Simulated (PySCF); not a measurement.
# Run report: CH8OSi2, geometry relaxation

- system: CH8OSi2, SMILES C[SiH](O)[SiH3]
- method: PBE0-D3(BJ)/def2-SVPD geometry optimisation, gas phase (PySCF 2.14.0)

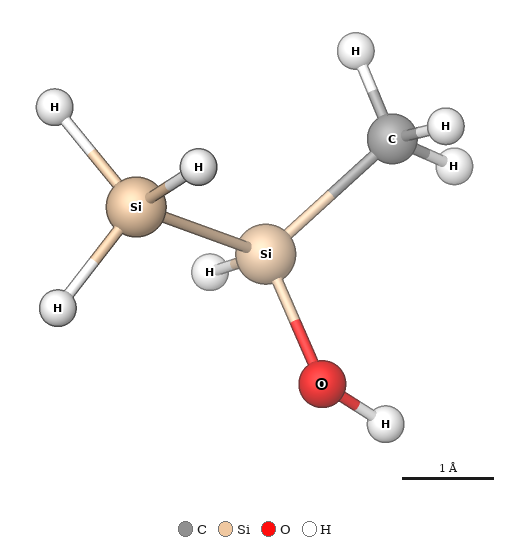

Fig. 1: The input geometry (ball-and-stick view, seen at a tilt). Bond lengths as drawn: C–H 1.09 Å, C–Si 1.91 Å, H–O 0.95 Å, H–Si 1.47 to 1.48 Å, O–Si 1.64 Å and Si–Si 2.30 Å.

## Input file
```
{"job": {"xc": "PBE0", "basis": "def2-SVPD", "d3": "d3bj", "grid": 2, "kind": "geom"}, "charge": 0, "multiplicity": 1}
C      1.737846    -0.157489    -0.155713
Si    -0.118236    -0.564791    -0.311769
O     -0.565118    -1.622840     0.852669
Si    -1.511306     1.223146     0.088423
H      2.363587    -1.035498    -0.301621
H      1.974338     0.250045     0.824107
H      2.038795     0.579217    -0.893883
H     -0.267192    -1.239339    -1.616821
H     -0.106080    -2.445848     1.000437
H     -2.913014     0.838885     0.275190
H     -1.139690     2.005836     1.273979
H     -1.493931     2.168675    -1.034996
```

The first line tells a small driver script what to run in PySCF; the rest is the geometry in Å.

Run as:
```bash
OMP_NUM_THREADS=1 python <driver script> task.json out
```

## Output
```
step   0  E = -696.53615500  max force = 0.028578
step   1  E = -696.54144466  max force = 0.002991
step   2  E = -696.54175597  max force = 0.001340
step   3  E = -696.54180642  max force = 0.000669
step   4  E = -696.54182044  max force = 0.000436
optimisation converged
```

## Trajectory as extended XYZ (Å, eV, eV/Å), 5 frames, from step=0 to step=4
```
12
Properties=species:S:1:pos:R:3:forces:R:3 step=0 energy=-18953.71419
C     1.7378   -0.1575   -0.1557   -0.7856   0.0292   0.0391
Si   -0.1182   -0.5648   -0.3118    1.4695   0.3650  -0.5194
O    -0.5651   -1.6228    0.8527   -0.6312  -0.8267   1.2640
Si   -1.5113    1.2231    0.0884   -0.1463   0.3236  -0.1823
H     2.3636   -1.0355   -0.3016    0.1254  -0.4350  -0.1133
H     1.9743    0.2500    0.8241    0.0336   0.1891   0.4289
H     2.0388    0.5792   -0.8939    0.1296   0.3668  -0.4053
H    -0.2672   -1.2393   -1.6168   -0.2172   0.0424  -0.5139
H    -0.1061   -2.4459    1.0004    0.1290  -0.1842  -0.0304
H    -2.9130    0.8389    0.2752   -0.4953  -0.3351   0.0429
H    -1.1397    2.0058    1.2740    0.3089   0.1362   0.4723
H    -1.4939    2.1687   -1.0350    0.0795   0.3286  -0.4825
12
Properties=species:S:1:pos:R:3:forces:R:3 step=1 energy=-18953.85813
C     1.7003   -0.0786   -0.0987    0.1271  -0.1525   0.0258
Si   -0.0917   -0.6224   -0.2336   -0.0517   0.1256  -0.1061
O    -0.5298   -1.7192    0.9745    0.0324   0.1538  -0.0769
Si   -1.5135    1.2264    0.0264   -0.0082  -0.0833   0.1070
H     2.3789   -0.9340   -0.2510    0.0062   0.0442   0.0145
H     1.9213    0.3595    0.8860   -0.0423  -0.0107  -0.0010
H     1.9460    0.6733   -0.8651   -0.0748  -0.0191  -0.0163
H    -0.3032   -1.2293   -1.5920    0.0391  -0.0547   0.0615
H    -0.0415   -2.5415    1.0437    0.0200  -0.0322  -0.0197
H    -2.9297    0.7766    0.1779   -0.0227   0.0540   0.0153
H    -1.0893    1.9774    1.2498   -0.0677   0.0266   0.0004
H    -1.4277    2.1582   -1.1424    0.0425  -0.0518  -0.0046
12
Properties=species:S:1:pos:R:3:forces:R:3 step=2 energy=-18953.86660
C     1.7075   -0.0883   -0.1004    0.0576  -0.0614   0.0041
Si   -0.0884   -0.6133   -0.2396   -0.0172   0.0689  -0.0476
O    -0.5232   -1.7051    0.9690    0.0086   0.0156   0.0209
Si   -1.5214    1.2248    0.0370   -0.0011  -0.0428   0.0573
H     2.3869   -0.9426   -0.2482   -0.0101   0.0138   0.0016
H     1.9220    0.3529    0.8839   -0.0184   0.0089  -0.0026
H     1.9473    0.6606   -0.8710   -0.0143   0.0072  -0.0091
H    -0.2951   -1.2358   -1.5892    0.0089  -0.0192   0.0056
H    -0.0350   -2.5287    1.0334   -0.0056  -0.0055  -0.0113
H    -2.9428    0.7875    0.1806    0.0008   0.0159  -0.0001
H    -1.1170    1.9895    1.2583   -0.0308   0.0043   0.0000
H    -1.4207    2.1447   -1.1381    0.0217  -0.0056  -0.0189
12
Properties=species:S:1:pos:R:3:forces:R:3 step=3 energy=-18953.86797
C     1.7122   -0.0919   -0.1036    0.0045  -0.0011  -0.0089
Si   -0.0867   -0.6086   -0.2402    0.0047   0.0167  -0.0142
O    -0.5202   -1.6976    0.9710    0.0058  -0.0113   0.0344
Si   -1.5244    1.2233    0.0439    0.0027  -0.0026   0.0063
H     2.3899   -0.9470   -0.2490   -0.0050  -0.0032   0.0000
H     1.9243    0.3536    0.8791   -0.0010   0.0077  -0.0019
H     1.9493    0.6548   -0.8774    0.0033   0.0021   0.0008
H    -0.2927   -1.2382   -1.5866   -0.0057  -0.0005  -0.0016
H    -0.0363   -2.5242    1.0305   -0.0088  -0.0047  -0.0073
H    -2.9478    0.7905    0.1762    0.0004  -0.0028  -0.0084
H    -1.1371    1.9933    1.2667   -0.0079  -0.0030   0.0023
H    -1.4104    2.1383   -1.1350    0.0070   0.0026  -0.0015
12
Properties=species:S:1:pos:R:3:forces:R:3 step=4 energy=-18953.86835
C     1.7141   -0.0923   -0.1062   -0.0110   0.0139  -0.0086
Si   -0.0859   -0.6069   -0.2381    0.0071  -0.0053   0.0034
O    -0.5179   -1.6947    0.9757    0.0114  -0.0049   0.0224
Si   -1.5250    1.2228    0.0463    0.0009   0.0075  -0.0078
H     2.3902   -0.9487   -0.2502   -0.0009  -0.0051   0.0015
H     1.9274    0.3569    0.8746    0.0040   0.0027  -0.0015
H     1.9502    0.6521   -0.8827    0.0049  -0.0015   0.0007
H    -0.2942   -1.2387   -1.5833   -0.0087   0.0017  -0.0009
H    -0.0389   -2.5244    1.0306   -0.0087  -0.0037  -0.0068
H    -2.9492    0.7896    0.1682   -0.0001  -0.0055  -0.0101
H    -1.1485    1.9925    1.2725   -0.0014  -0.0045   0.0032
H    -1.4024    2.1381   -1.1319    0.0025   0.0047   0.0044
```

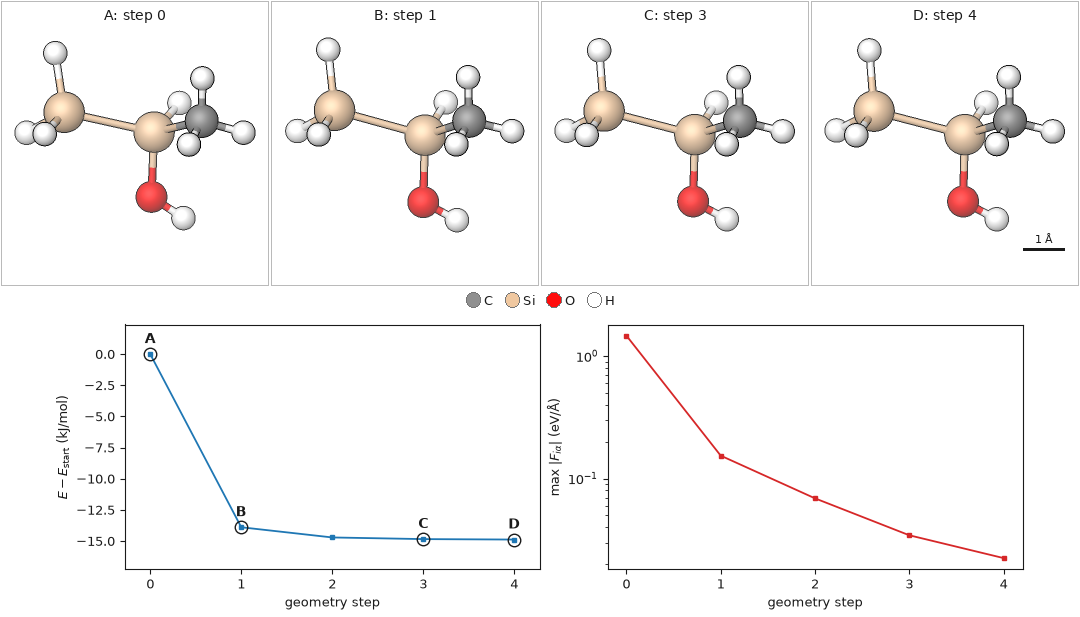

Fig. 2: Frames of the relaxation (ball-and-stick view, seen at a tilt) above the curves, on which the letters mark them (steps are counted from 0).

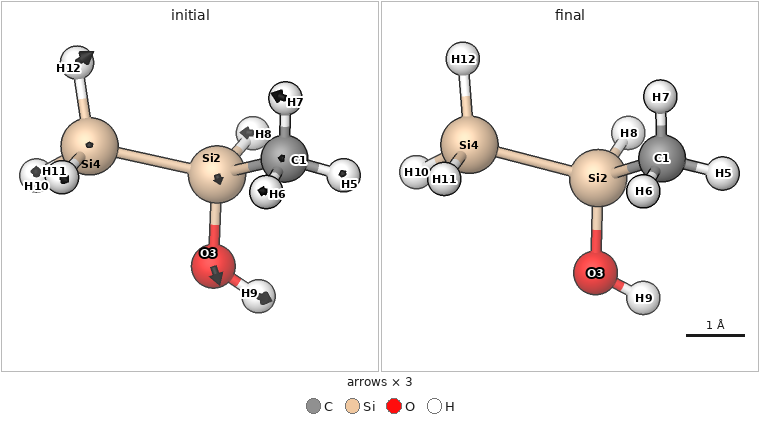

Fig. 3: Before (left) and after (right) the relaxation, at one scale (ball-and-stick view, seen at a tilt). The black arrows give the displacements, magnified 3 times. H12 moves most after the best rigid fit: 0.13 Å. By element the largest moves are H 0.13 Å, O 0.12 Å, Si 0.07 Å, C 0.04 Å. Among the contacts that change: Si2–O3 1.636 → 1.686 Å, Si2–Si4 2.302 → 2.345 Å, C1–Si2 1.907 → 1.877 Å, Si4–H10 1.465 → 1.494 Å. Among the angles that change: Si4–Si2–H8 116.6° → 110.6°, Si2–O3–H9 122.5° → 118.1°, Si2–Si4–H11 113.7° → 110.3°. Over 4 geometry steps the energy falls by 14.9 kJ/mol. Largest force component: 1.5 eV/Å at the start, 0.022 eV/Å at the end. (Atoms are counted from 1 in the order of the input.)

## Results in brief

| quantity | value |
| --- | --- |
| outcome | converged |
| total energy | −696.541820 hartree |
| dipole moment | 1.88 D |
| point group | C1 |
| hardware | 1 CPU thread, shared host |
| wall time | 72 s |
| peak memory | 0.61 GiB |

Hardware: one thread of Arm Neoverse N1. The machine was shared with other jobs.
